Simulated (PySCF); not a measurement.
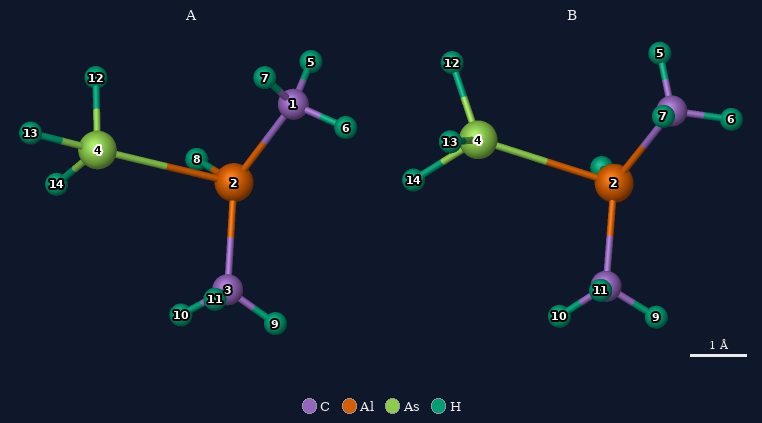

Two geometries of C2H10AlAs, drawn at one scale. One is the start of a relaxation, the other its converged end. Style: ball-and-stick. Shown face on.

Computed with PBE0-D3(BJ)/def2-SVP geometry optimisation, gas phase (PySCF 2.14.0, density-fitted response routines). 

Which one is relaxed?

Structure B is the relaxed one. The start comes from GFN2-xTB. Its atoms were then displaced at random by about 0.01 Å. The largest move after the best rigid fit is that of H7, 0.84 Å. By element the largest moves are H 0.84 Å, As 0.56 Å, C 0.15 Å, Al 0.08 Å. Among the contacts that change: Al2–As4 2.772 → 2.668 Å, As4–H13 1.453 → 1.513 Å, As4–H14 1.458 → 1.512 Å, As4–H12 1.477 → 1.512 Å. Bond angles that change, for instance: Al2–As4–H13 172.7° → 122.0°, Al2–As4–H12 91.4° → 120.6°, Al2–As4–H14 93.8° → 118.3°. Among other motions, groups turn about C1–Al2 by about 55°. The energy falls by 0.528 eV in 26 geometry steps.

The PBE0-D3(BJ)/def2-SVP geometry optimisation behind this (14 atoms in its input) took 5.1 min of wall time on one thread of Arm Neoverse N1, with a peak memory of 0.54 GiB. The host was shared with other jobs.
